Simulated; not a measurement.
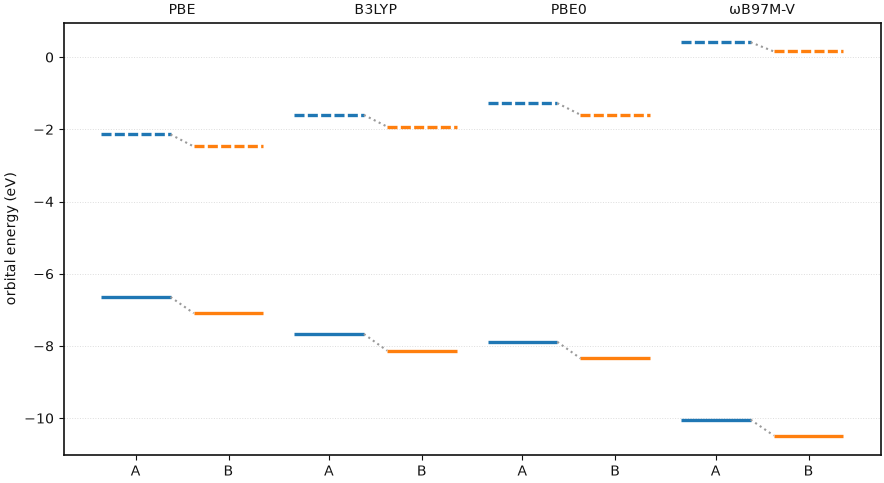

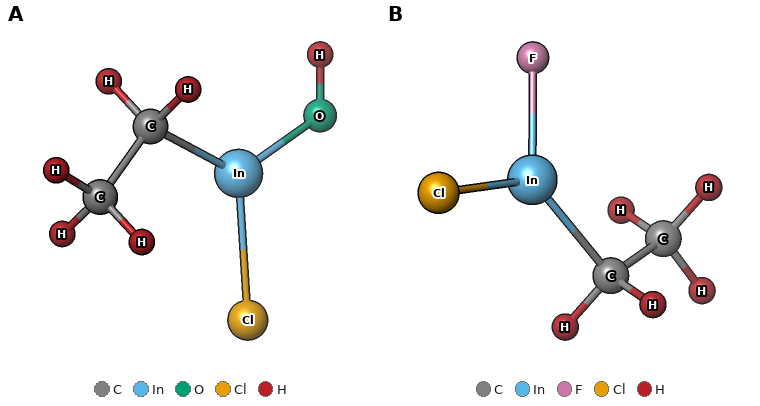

One change: A, C₂H₆ClInO (SMILES C[CH2][In]([OH])[Cl]), becomes B, C₂H₅ClFIn (SMILES C[CH2][In]([F])[Cl]). OH on In is replaced by F. HOMO (solid) and LUMO (dashed) computed in def2-TZVPP at PBE0-D4/def2-TZVP geometries, both minima by their frequencies, gas phase. Empty levels above zero depend strongly on the basis.

> What does the change do to HOMO and LUMO?

PBE: the HOMO falls by 0.45 eV, the LUMO falls by 0.33 eV, and the separation goes from 4.50 to 4.62 eV. B3LYP: the HOMO falls by 0.46 eV, the LUMO falls by 0.32 eV, and the separation goes from 6.07 to 6.21 eV. PBE0: the HOMO falls by 0.46 eV, the LUMO falls by 0.32 eV, and the separation goes from 6.61 to 6.75 eV. ωB97M-V: the HOMO falls by 0.44 eV, the LUMO falls by 0.25 eV, and the separation goes from 10.45 to 10.64 eV.

> Do the functionals agree on the effect?

They agree on the direction for both levels; the HOMO shift lies between −0.46 and −0.44 eV and the LUMO shift between −0.33 and −0.25 eV, while the separations themselves differ by up to 6.0 eV between functionals.

Caveats: core potentials past krypton; spin-orbit coupling is left out, and with In it can shift these values; one conformer of each flexible molecule.
